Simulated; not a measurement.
# BeB: one candidate of a structure search

The task: take a trial cell of BeB to zero force and stress.

Computed with an electronic-structure code (DFT PBE, scalar-relativistic, plane waves, PAW, unless a step's input says otherwise).

## 1. The structure to begin with

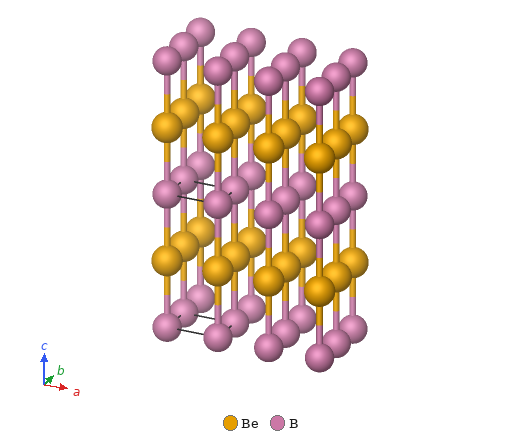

The starting structure, seen slightly off an axis (beryllium amber, boron pink). 3×2×2 cells are drawn. Atoms on the faces are drawn again on the opposite ones.

Structure file:

```
Be B
1.0
     2.09879    0.00000    0.00000
    -1.04940    1.81761    0.00000
     0.00000    0.00000    4.06550
Be B
1 1
Direct
  0.00000 0.00000 0.50000
  0.00000 0.00000 0.00000
```

A structure generator made this guess: random cell by space group and Wyckoff sites (P6/mmm, No. 191). The dimensions are guesses.

## 2. Probe: one point on a coarse mesh

input.yaml reads:

```yaml
crystal:
  lattice:
    - [2.0987947, 0.0, 0.0]
    - [-1.04939735, 1.81760952, 0.0]
    - [0.0, 0.0, 4.06550022]
  atoms:
    - { symbol: Be, position: [0.0, 0.0, 0.5] }
    - { symbol: B, position: [0.0, 0.0, 0.0] }
basis:
  ecutwfc: 420
kpoints:
  mp_grid: { grid: [9, 9, 4] }
hamiltonian:
  xc: pbe
scf:
  occupations: { method: gaussian, width: 0.1 }
  lower_state_search: "off"
output:
  forces: true
  stress: true
  eigenvalues: true
```

Run with:

```bash
$ dft run input.yaml --threads 1 --pin off --max-ram 2048MiB --backend cpu --events-out ev --progress --plain --runs-dir out
```

Standard output (excerpt; [...] marks lines left out):

```text
Warning: RAYON_NUM_THREADS=1 ignored (pool sized by the plan → 1); use --threads N
[...]
Pseudopotentials: kind: paw
Pseudopotential: Be, paw, valence charge 2, recommended cutoff 420 eV (normal), Be.paw
Pseudopotential: B, paw, valence charge 3, recommended cutoff 420 eV (normal), B.paw
Functional definition: PBE
[...]
Crystal: 2 atoms, lattice volume = 15.509 Å³
Basis set: ecut = 420 eV, 325 PW (Γ), exchange–correlation on 30×30×60 points (8 copies of the dense FFT grid, shifted against one another)
Bands: 7, of which v1, the nominal top of the filled ones, is band 3 counted from 1 (2 counted from 0)
Symmetry: 24 space group operations
Space group: P6/mmm (ITA 191), of the structure as read, at distance tolerance 2.5e-5 Å
[...]
SCF iter   6: F=-246.149503 eV  HF=-246.149503 eV  |F-HF|=1.17e-8  |Δ(HF+E_count)|=   8.76e-8  Δρ=9.97e-6  dr2=1.93e-8  ethr=2.00e-9  ⟨swp⟩=3.9  Hψ=958  notcnv=0
[...]
SCF converged after 6 iterations
Free energy (F): -246.149503 eV
[...]
E sigma→0 (E₀):  -246.148295 eV
Entropy (-TS):   -0.002415 eV (-1.208 meV/atom)
Fermi energy:    8.609862 eV
[...]
--- Forces (eV/Å), atoms counted from 1 ---
  atom   1  Be     0.00000000    -0.00000000     0.00000000
  atom   2  B     -0.00000000     0.00000000     0.00000000
[...]
--- Stress (GPa, compression-positive) ---
      -15.737196       0.000000       0.000000
       -0.000000     -15.737196       0.000000
        0.000000       0.000000      34.640916
  P = ⅓ Tr σ = 1.0555 GPa (10.555 kbar)
--- Band table (eV; the first three rows and the last of 36) ---
  k-point 0: bands = ["-5.2369", "1.5810", "4.7685", "21.2803", "22.6717", "22.6717", "30.2717"]
[...]
```

Wall time 0.41 s (1 thread of Intel Xeon Platinum 8559C (Emerald Rapids), shared host); peak memory 0.38 GiB.

Read-out: pressure 1.1 GPa, largest force 0.00 eV/Å, gap on this mesh none (metal). A guess like this is first relaxed loosely on the coarse mesh.

## 3. A loose first relaxation

input.yaml, as its differences from that of step 2:

```diff
@@ -21 +21,6 @@
   eigenvalues: true
+relax:
+  adjacent_minimum: "off"
+  f_tol: 0.04
+  max_steps: 70
+  cell: { stress_tol: 0.4 }
```

Run with:

```bash
$ dft run input.yaml --threads 1 --pin off --max-ram 2048MiB --backend cpu --events-out ev --progress --plain --runs-dir out
```

Standard output:

```text
Warning: RAYON_NUM_THREADS=1 ignored (pool sized by the plan → 1); use --threads N
Engine: dft, x86_64-unknown-linux-gnu
[... 4 set-up lines as earlier in the session ...]
  parameter kappa = 0.804
  parameter beta = 0.06672455060314922
  exchange = pbe_x(kappa = kappa, mu = beta*pi^2/3)
  correlation = pbe_c(beta = beta)
Crystal: 2 atoms, lattice volume = 15.509 Å³
Basis set: ecut = 420 eV, 325 PW (Γ), exchange–correlation on 30×30×60 points (8 copies of the dense FFT grid, shifted against one another)
Bands: 7, of which v1, the nominal top of the filled ones, is band 3 counted from 1 (2 counted from 0)
[... 2 set-up lines as earlier in the session ...]
k-points: 36 of 324
Non-local potential: Be, projectors of the file, l = 0: 2, l = 1: 2, l = 2: 1
Non-local potential: B, projectors of the file, l = 0: 2, l = 1: 2, l = 2: 1
PAW form: soft (Blöchl's): semilocal exchange-correlation on the pseudo side does not see the compensation charge
PAW one-centre angular grid: Be, 110 points (default); XC on 64 Gauss nodes
PAW one-centre angular grid: B, 110 points (default); XC on 64 Gauss nodes
Initial density: superposition of atomic densities (neutral atoms: chi_scale 0, normalization atom), corrected by the library's trained network
Initial wavefunctions: pseudopotential atomic-orbital guess
Functional: x = pbe(κ = 0.804, μ = 0.2195149727645171), c = pbe(β = 0.06672455060314922)
SCF iter   1: F=—  HF=-246.158446 eV  |F-HF|=—  |Δ(HF+E_count)|=         —  Δρ=1.56e-2  dr2=3.02e-2  ethr=1.77e-3  ⟨swp⟩=5.0  Hψ=1945  notcnv=0
preconditioner: auto → none  [insulator: Δε(μ)=0.234 eV  Ē_g=13.323 eV  σ=0.100 eV  W_gap=0.79  n_scr=2 (ndim 8)  ℏωp=21.1 eV  f_vac=0.000  D(μ)=0.40/eV (n_scr^D=2)  ε∞_Penn≈3.5]
SCF iter   2: F=—  HF=-246.150833 eV  |F-HF|=—  |Δ(HF+E_count)|=   7.61e-3  Δρ=5.77e-3  dr2=4.28e-3  ethr=6.04e-4  ⟨swp⟩=1.0  Hψ=540  notcnv=0
SCF iter   3: F=—  HF=-246.149863 eV  |F-HF|=—  |Δ(HF+E_count)|=   9.70e-4  Δρ=1.75e-3  dr2=1.28e-3  ethr=8.56e-5  ⟨swp⟩=1.8  Hψ=287  notcnv=0
SCF iter   4: F=—  HF=-246.149507 eV  |F-HF|=—  |Δ(HF+E_count)|=   3.57e-4  Δρ=1.53e-4  dr2=2.53e-6  ethr=2.57e-5  ⟨swp⟩=1.5  Hψ=265  notcnv=0
SCF iter   5: F=—  HF=-246.149503 eV  |F-HF|=—  |Δ(HF+E_count)|=   3.78e-6  Δρ=4.96e-5  dr2=5.12e-7  ethr=5.07e-8  ⟨swp⟩=2.0  Hψ=289  notcnv=0
SCF iter   6: F=-246.149503 eV  HF=-246.149503 eV  |F-HF|=1.17e-8  |Δ(HF+E_count)|=   8.76e-8  Δρ=9.97e-6  dr2=1.93e-8  ethr=2.00e-9  ⟨swp⟩=3.9  Hψ=958  notcnv=0
SCF 1 converged in 6 iterations: F = -246.149503 eV  dr2 = 1.93e-8
relax step   1: F+E_penalty+E_count = -246.14950281 eV  Δ(F+E_penalty+E_count) = +0.000e0 eV  max|allowed force component| = 1.104e-30 eV/Å  Δτ_max = 0.0000 Å  P = +1.056 GPa  Ω = 15.509 Å³  (6 SCF iters, dr2 threshold 1.00e-7 eV, accepted)
Crystal: 2 atoms, lattice volume = 15.643 Å³
Basis set: ecut = 420 eV, 309 PW (Γ), exchange–correlation on 30×30×60 points (8 copies of the dense FFT grid, shifted against one another)
Initial density: handed on by an earlier stage of this run
Initial wavefunctions: those handed on with the density
iter 1 solved again at ethr=5.62e-4 eV; its pass at ethr=3.10e-3 eV (dr2=2.81e-2 eV) is discarded
SCF iter   1: F=—  HF=-246.330286 eV  |F-HF|=—  |Δ(HF+E_count)|=         —  Δρ=1.29e-2  dr2=2.66e-2  ethr=5.62e-4  ⟨swp⟩=1.0  Hψ=2478  notcnv=0
preconditioner: auto → none  [insulator: Δε(μ)=0.160 eV  Ē_g=13.389 eV  σ=0.100 eV  W_gap=0.65  n_scr=2 (ndim 8)  ℏωp=21.0 eV  f_vac=0.000  D(μ)=0.59/eV (n_scr^D=2)  ε∞_Penn≈3.5]
SCF iter   2: F=—  HF=-246.323844 eV  |F-HF|=—  |Δ(HF+E_count)|=   6.44e-3  Δρ=4.86e-3  dr2=4.63e-3  ethr=5.33e-4  ⟨swp⟩=1.8  Hψ=288  notcnv=0
SCF iter   3: F=—  HF=-246.322673 eV  |F-HF|=—  |Δ(HF+E_count)|=   1.17e-3  Δρ=2.30e-3  dr2=1.23e-3  ethr=9.25e-5  ⟨swp⟩=1.6  Hψ=312  notcnv=0
SCF iter   4: F=—  HF=-246.322335 eV  |F-HF|=—  |Δ(HF+E_count)|=   3.38e-4  Δρ=1.73e-4  dr2=2.66e-6  ethr=2.46e-5  ⟨swp⟩=1.0  Hψ=317  notcnv=0
SCF iter   5: F=—  HF=-246.322357 eV  |F-HF|=—  |Δ(HF+E_count)|=   2.15e-5  Δρ=2.09e-5  dr2=1.77e-7  ethr=4.00e-9  ⟨swp⟩=5.6  Hψ=1313  notcnv=0
SCF iter   6: F=-246.322357 eV  HF=-246.322357 eV  |F-HF|=6.46e-10  |Δ(HF+E_count)|=   4.47e-8  Δρ=1.75e-6  dr2=9.50e-10  ethr=3.54e-9  ⟨swp⟩=2.4  Hψ=728  notcnv=0
SCF 2 converged in 6 iterations: F = -246.322357 eV  dr2 = 9.50e-10
relax step   2: F+E_penalty+E_count = -246.32235688 eV  Δ(F+E_penalty+E_count) = -1.729e-1 eV  max|allowed force component| = 1.669e-32 eV/Å  Δτ_max = 0.0000 Å  P = -0.522 GPa  Ω = 15.643 Å³  energy of the carried Pulay correction = -1.366e-4 eV  (6 SCF iters, dr2 threshold 2.00e-7 eV, accepted)
Crystal: 2 atoms, lattice volume = 15.369 Å³
Basis set: ecut = 420 eV, 285 PW (Γ), exchange–correlation on 30×30×60 points (8 copies of the dense FFT grid, shifted against one another)
iter 1 solved again at ethr=2.99e-3 eV; its pass at ethr=3.10e-3 eV (dr2=1.49e-1 eV) is discarded
SCF iter   1: F=—  HF=-246.446628 eV  |F-HF|=—  |Δ(HF+E_count)|=         —  Δρ=1.80e-2  dr2=1.45e-1  ethr=2.99e-3  ⟨swp⟩=1.0  Hψ=2465  notcnv=0
preconditioner: auto → none  [insulator: Δε(μ)=0.122 eV  Ē_g=13.778 eV  σ=0.100 eV  W_gap=0.54  n_scr=2 (ndim 8)  ℏωp=21.2 eV  f_vac=0.000  D(μ)=0.77/eV (n_scr^D=4)  ε∞_Penn≈3.4]
SCF iter   2: F=—  HF=-246.460361 eV  |F-HF|=—  |Δ(HF+E_count)|=   1.37e-2  Δρ=2.90e-2  dr2=5.50e-1  ethr=2.90e-3  ⟨swp⟩=2.3  Hψ=442  notcnv=0  recentre
SCF iter   3: F=—  HF=-246.417878 eV  |F-HF|=—  |Δ(HF+E_count)|=   4.25e-2  Δρ=1.03e-2  dr2=4.76e-2  ethr=2.90e-3  ⟨swp⟩=1.7  Hψ=537  notcnv=0  defer=5
SCF iter   4: F=—  HF=-246.407891 eV  |F-HF|=—  |Δ(HF+E_count)|=   9.99e-3  Δρ=4.87e-3  dr2=1.57e-2  ethr=9.52e-4  ⟨swp⟩=2.2  Hψ=386  notcnv=0  defer=6
SCF iter   5: F=—  HF=-246.406261 eV  |F-HF|=—  |Δ(HF+E_count)|=   1.63e-3  Δρ=1.41e-3  dr2=1.33e-3  ethr=3.14e-4  ⟨swp⟩=1.0  Hψ=452  notcnv=0  defer=2
SCF iter   6: F=—  HF=-246.406086 eV  |F-HF|=—  |Δ(HF+E_count)|=   1.75e-4  Δρ=2.13e-4  dr2=2.87e-5  ethr=2.66e-5  ⟨swp⟩=1.0  Hψ=241  notcnv=0  defer=2
SCF iter   7: F=—  HF=-246.406151 eV  |F-HF|=—  |Δ(HF+E_count)|=   6.49e-5  Δρ=5.79e-5  dr2=2.04e-6  ethr=5.75e-7  ⟨swp⟩=1.0  Hψ=241  notcnv=0  defer=2
SCF iter   8: F=—  HF=-246.406151 eV  |F-HF|=—  |Δ(HF+E_count)|=   2.23e-7  Δρ=2.38e-5  dr2=3.64e-7  ethr=4.09e-8  ⟨swp⟩=1.0  Hψ=241  notcnv=0  defer=2
SCF iter   9: F=-246.406151 eV  HF=-246.406151 eV  |F-HF|=1.29e-8  |Δ(HF+E_count)|=   5.22e-8  Δρ=4.76e-6  dr2=1.44e-8  ethr=4.00e-9  ⟨swp⟩=4.0  Hψ=720  notcnv=0
SCF 3 converged in 9 iterations: F = -246.406151 eV  dr2 = 1.44e-8
relax step   3: F+E_penalty+E_count = -246.40615051 eV  Δ(F+E_penalty+E_count) = -8.379e-2 eV  max|allowed force component| = 7.190e-33 eV/Å  Δτ_max = 0.0000 Å  P = +3.431 GPa  Ω = 15.369 Å³  energy of the carried Pulay correction = +6.334e-5 eV  (9 SCF iters, dr2 threshold 2.00e-7 eV, accepted)
[... from here on, the SCF cycles and remarks between the steps are left out ...]
relax step   4: F+E_penalty+E_count = -246.44144203 eV  Δ(F+E_penalty+E_count) = -3.529e-2 eV  max|allowed force component| = 0.000e0 eV/Å  Δτ_max = 0.0000 Å  P = +3.930 GPa  Ω = 15.720 Å³  energy of the carried Pulay correction = -2.521e-4 eV  (6 SCF iters, dr2 threshold 2.00e-7 eV, accepted)
relax step   5: F+E_penalty+E_count = -246.45160279 eV  Δ(F+E_penalty+E_count) = -1.016e-2 eV  max|allowed force component| = 5.136e-33 eV/Å  Δτ_max = 0.0000 Å  P = -0.721 GPa  Ω = 16.369 Å³  energy of the carried Pulay correction = -7.834e-4 eV  (6 SCF iters, dr2 threshold 2.00e-7 eV, accepted)
relax step   6: F+E_penalty+E_count = -246.45071283 eV  Δ(F+E_penalty+E_count) = +8.900e-4 eV  max|allowed force component| = 2.729e-30 eV/Å  Δτ_max = 0.0000 Å  P = -4.275 GPa  Ω = 17.124 Å³  energy of the carried Pulay correction = -1.388e-3 eV  (7 SCF iters, dr2 threshold 2.00e-7 eV, rejected (line search))
relax step   7: F+E_penalty+E_count = -246.45889758 eV  Δ(F+E_penalty+E_count) = -7.295e-3 eV  max|allowed force component| = 2.054e-33 eV/Å  Δτ_max = 0.0000 Å  P = -0.477 GPa  Ω = 16.520 Å³  energy of the carried Pulay correction = -9.150e-4 eV  (8 SCF iters, accepted)
relax step   8: F+E_penalty+E_count = -246.45911128 eV  Δ(F+E_penalty+E_count) = -2.137e-4 eV  max|allowed force component| = 8.217e-33 eV/Å  Δτ_max = 0.0000 Å  P = -0.130 GPa  Ω = 16.514 Å³  energy of the carried Pulay correction = -9.119e-4 eV  (6 SCF iters, dr2 threshold 2.00e-7 eV, accepted)
relax step   9: F+E_penalty+E_count = -246.46685627 eV  Δ(F+E_penalty+E_count) = -7.745e-3 eV  max|allowed force component| = 1.233e-32 eV/Å  Δτ_max = 0.0000 Å  P = +0.206 GPa  Ω = 16.514 Å³  stress off target by 9.25e-1 GPa  SCF on the basis re-selected at this cell (its energy is not comparable with the rows above)  (6 SCF iters)
relax step  10: F+E_penalty+E_count = -246.46712553 eV  Δ(F+E_penalty+E_count) = -2.693e-4 eV  max|allowed force component| = 4.109e-33 eV/Å  Δτ_max = 0.0000 Å  P = +0.169 GPa  Ω = 16.561 Å³  energy of the carried Pulay correction = -4.733e-5 eV  (6 SCF iters, dr2 threshold 2.00e-7 eV, accepted)
relax step  11: F+E_penalty+E_count = -246.46790481 eV  Δ(F+E_penalty+E_count) = -7.793e-4 eV  max|allowed force component| = 2.054e-33 eV/Å  Δτ_max = 0.0000 Å  P = +0.159 GPa  Ω = 16.663 Å³  energy of the carried Pulay correction = -1.500e-4 eV  (6 SCF iters, dr2 threshold 2.00e-7 eV, accepted)
relax step  12: F+E_penalty+E_count = -246.47199095 eV  Δ(F+E_penalty+E_count) = -4.086e-3 eV  max|allowed force component| = 6.163e-33 eV/Å  Δτ_max = 0.0000 Å  P = +0.317 GPa  Ω = 16.895 Å³  energy of the carried Pulay correction = -4.047e-4 eV  (6 SCF iters, dr2 threshold 2.00e-7 eV, accepted)
relax step  13: F+E_penalty+E_count = -246.48722299 eV  Δ(F+E_penalty+E_count) = -1.523e-2 eV  max|allowed force component| = 1.541e-33 eV/Å  Δτ_max = 0.0000 Å  P = +0.637 GPa  Ω = 17.297 Å³  energy of the carried Pulay correction = -9.211e-4 eV  (6 SCF iters, dr2 threshold 2.00e-7 eV, accepted)
relax step  14: F+E_penalty+E_count = -246.48710771 eV  Δ(F+E_penalty+E_count) = +1.153e-4 eV  max|allowed force component| = 3.081e-33 eV/Å  Δτ_max = 0.0000 Å  P = +0.142 GPa  Ω = 17.439 Å³  energy of the carried Pulay correction = -1.095e-3 eV  (6 SCF iters, dr2 threshold 2.00e-7 eV, accepted)
relax step  15: F+E_penalty+E_count = -246.48716684 eV  Δ(F+E_penalty+E_count) = -5.913e-5 eV  max|allowed force component| = 4.109e-33 eV/Å  Δτ_max = 0.0000 Å  P = -0.429 GPa  Ω = 17.465 Å³  energy of the carried Pulay correction = -1.108e-3 eV  (6 SCF iters, dr2 threshold 2.00e-7 eV, accepted)
relax step  16: F+E_penalty+E_count = -246.48732350 eV  Δ(F+E_penalty+E_count) = -1.567e-4 eV  max|allowed force component| = 8.346e-33 eV/Å  Δτ_max = 0.0000 Å  P = +0.015 GPa  Ω = 17.410 Å³  energy of the carried Pulay correction = -1.050e-3 eV  (6 SCF iters, dr2 threshold 2.00e-7 eV, accepted)
iter 1 solved again at ethr=1.42e-7 eV; its pass at ethr=3.10e-3 eV (dr2=7.08e-6 eV) is discarded
SCF iter   1: F=—  HF=-246.488775 eV  |F-HF|=—  |Δ(HF+E_count)|=         —  Δρ=1.68e-4  dr2=7.54e-7  ethr=1.42e-7  ⟨swp⟩=2.5  Hψ=2609  notcnv=0
preconditioner: auto → none  [insulator: Δε(μ)=0.149 eV  Ē_g=13.174 eV  σ=0.100 eV  W_gap=0.63  n_scr=2 (ndim 8)  ℏωp=19.9 eV  f_vac=0.000  D(μ)=1.38/eV (n_scr^D=12)  ε∞_Penn≈3.3]
SCF iter   2: F=—  HF=-246.488819 eV  |F-HF|=—  |Δ(HF+E_count)|=   4.40e-5  Δρ=9.05e-5  dr2=6.12e-7  ethr=1.51e-8  ⟨swp⟩=2.4  Hψ=337  notcnv=0
SCF iter   3: F=—  HF=-246.488821 eV  |F-HF|=—  |Δ(HF+E_count)|=   1.65e-6  Δρ=4.70e-5  dr2=9.81e-7  ethr=1.22e-8  ⟨swp⟩=1.9  Hψ=328  notcnv=0
SCF iter   4: F=—  HF=-246.488821 eV  |F-HF|=—  |Δ(HF+E_count)|=   2.45e-7  Δρ=3.69e-6  dr2=2.37e-9  ethr=1.22e-8  ⟨swp⟩=1.0  Hψ=252  notcnv=0
iter 5 did not close the SCF: its close was put off for the readings that it lacked (scf_convergence_deferred on its scf_iter line)
SCF iter   5: F=-246.488821 eV  HF=-246.488821 eV  |F-HF|=3.73e-11  |Δ(HF+E_count)|=  8.18e-10  Δρ=4.80e-7  dr2=6.45e-11  ethr=4.74e-11  ⟨swp⟩=2.1  Hψ=333  notcnv=0
SCF iter   6: F=-246.488821 eV  HF=-246.488821 eV  |F-HF|=1.14e-12  |Δ(HF+E_count)|=  3.87e-12  Δρ=8.47e-8  dr2=2.93e-13  ethr=1.29e-12  ⟨swp⟩=2.0  Hψ=707  notcnv=0
SCF 17 converged in 6 iterations: F = -246.488821 eV  dr2 = 2.93e-13
relax step  17: F+E_penalty+E_count = -246.48882130 eV  Δ(F+E_penalty+E_count) = -1.498e-3 eV  max|allowed force component| = 3.980e-33 eV/Å  Δτ_max = 0.0000 Å  P = +0.033 GPa  Ω = 17.410 Å³  stress off target by 1.59e-1 GPa  SCF on the basis re-selected at this cell (its energy is not comparable with the rows above)  (6 SCF iters)
basis re-selected at this cell: Δ(F+E_penalty+E_count) = -1.498e-3 eV, ΔP = +0.018 GPa vs the last step (what re-selecting the basis moved, of the pressure what is left beyond the Pulay correction that the steps carried, after the strain that the cell walked since its last selection, with what the two solves' SCF thresholds leave and, on support functions, any second-order correction that the steps lacked; it is no measure of the basis error at this ecutwfc). This SCF's stress stands 1.59e-1 GPa from its target on what of the cell is left free (relax.cell.stress_tol is 4.00e-1 GPa) and its largest allowed force component is 3.98e-33 eV/Å (relax.f_tol is 4.00e-2 eV/Å): within both
SCF converged after 6 iterations
Free energy (F): -246.488821 eV
Harris-Foulkes:  -246.488821 eV  (|F-HF|=1.14e-12)
Internal energy: -246.481908 eV  (E = F + TS)
E sigma→0 (E₀):  -246.485365 eV
Entropy (-TS):   -0.006913 eV (-3.457 meV/atom)
Fermi energy:    7.080121 eV
--- Per-component energies (eV) ---
  E_band       = 8.539608
  E_kinetic    = 64.840044
  E_local      = -31.982664  (includes V_loc(G=0)·N_el)
  E_nonlocal   = 17.594064
  E_hartree    = 9.507069
  E_xc         = -50.268748
  E_vxc        = -56.790897  (∫ρ·V_xc dr)
  E_paw        = -138.206800  (= ΣΔE_a)
  E_vpaw       = -4.135076  (= ΣTr[D̂ρ^β])
  E_aug_tail   = -0.000003  (compensation charges beyond the density's cutoff)
  E_ewald      = -117.964870
  E_smearing   = -0.006913  (= −TS)
  E_closure    = 0.000000  (closes the sum)
  Σ components = -246.488821   (vs F -246.488821, Δ=0.00e0)
--- Forces (eV/Å), atoms counted from 1 ---
  atom   1  Be     0.00000000     0.00000000     0.00000000
  atom   2  B      0.00000000     0.00000000     0.00000000
  max |Σ_I F_I| component: 8.47e-33 eV/Å
--- Stress (GPa, compression-positive) ---
       -0.029960      -0.000000       0.000000
        0.000000      -0.029960       0.000000
        0.000000       0.000000       0.159013
  P = ⅓ Tr σ = 0.0330 GPa (0.330 kbar)
--- Band table (eV; the first three rows and the last of 36) ---
  k-point 0: bands = ["-7.0941", "0.1695", "0.5347", "10.3296", "18.2269", "24.1118", "24.1118"]
  k-point 1: bands = ["-7.0545", "-1.1225", "2.5552", "8.5186", "20.6279", "24.1135", "24.1135"]
  k-point 2: bands = ["-7.0132", "-1.6473", "4.8248", "5.9856", "24.1146", "24.1146", "24.9230"]
  k-point 35: bands = ["4.7588", "4.7588", "9.9781", "9.9781", "10.6435", "12.5217", "20.3175"]
--- Relaxed structure (15 steps of the walk, 14 accepted, 2 SCFs on fresh bases) ---
  F+E_penalty+E_count = -246.48882130 eV   max|allowed force component| = 3.980e-33 eV/Å   (the final SCF, on the basis selected at the relaxed cell)
  cell:  # Å, volume = 17.4104 Å³
    - [1.9571280679098162, 1.728930974804985e-33, 0.0]
    - [-0.9785640339549081, 1.694922625269457, 0.0]
    - [0.0, 0.0, 5.248555919583597]
  atoms:
    - { symbol: Be, position: [-3.957119702470505e-34, -5.211744886882618e-35, 0.49999999999999994] }
    - { symbol: B, position: [3.957119702470505e-34, 5.211744886882617e-35, 0.0] }
```

It took 6.4 s on 1 thread of Intel Xeon Platinum 8559C (Emerald Rapids), shared host; peak memory 0.38 GiB.

Step by step:

```
step  E - E(step 1) (eV/cell)  largest force component (eV/Å)  pressure (GPa)  volume (Å³)
   1                   0.0000                          0.0000            1.06        15.51
   2                  -0.1729                          0.0000           -0.52        15.64
   3                  -0.2566                          0.0000            3.43        15.37
   4                  -0.2919                          0.0000            3.93        15.72
   5                  -0.3021                          0.0000           -0.72        16.37
   6                  -0.3012                          0.0000           -4.28        17.12
   7                  -0.3094                          0.0000           -0.48        16.52
   8                  -0.3096                          0.0000           -0.13        16.51
   9                  -0.3174                          0.0000            0.21        16.51
  10                  -0.3176                          0.0000            0.17        16.56
  11                  -0.3184                          0.0000            0.16        16.66
  12                  -0.3225                          0.0000            0.32        16.89
  13                  -0.3377                          0.0000            0.64        17.30
  14                  -0.3376                          0.0000            0.14        17.44
  15                  -0.3377                          0.0000           -0.43        17.46
  16                  -0.3378                          0.0000            0.02        17.41
  17                  -0.3393                          0.0000            0.03        17.41
```

Step 1 is the start. Steps 9, 17 each repeat the geometry before them on a plane-wave basis chosen anew, so the energy can jump there without any move. Step 6 was tried and not accepted.

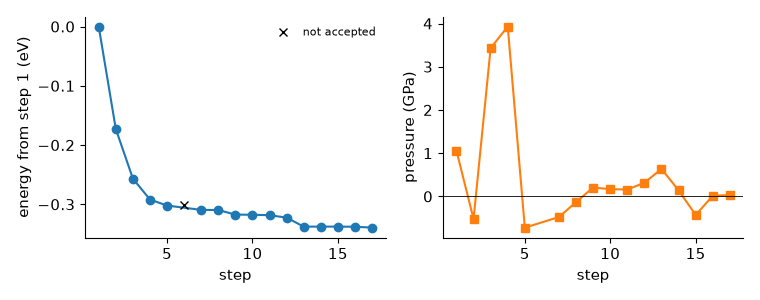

Energy and pressure along the relaxation.

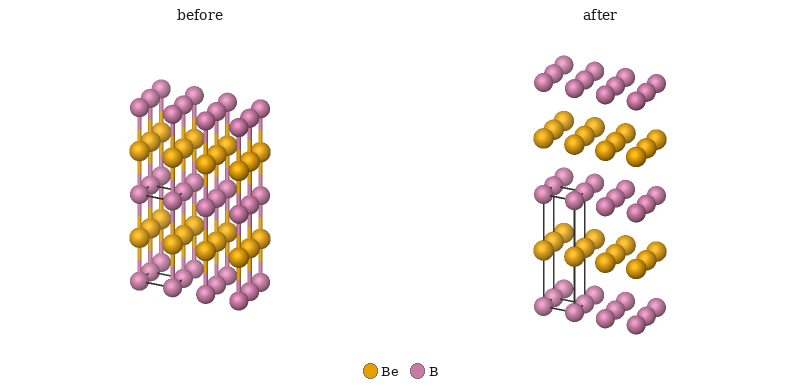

Before and after, at one scale.

|  | before | after | change |
| --- | --- | --- | --- |
| a (Å) | 2.099 | 1.957 | -6.7 % |
| b (Å) | 2.099 | 1.957 | -6.7 % |
| c (Å) | 4.066 | 5.249 | +29.1 % |
| volume (Å³/atom) | 7.75 | 8.71 | +12.3 % |
| shortest distance (Å) | 2.033 | 1.957 | -3.7 % |
| space group (0.01 Å) | P6/mmm | P6/mmm | same |

The run keeps the 24 symmetry operations of the start, so it could not have lowered the symmetry.

(Part 1 of 3 ends here.)
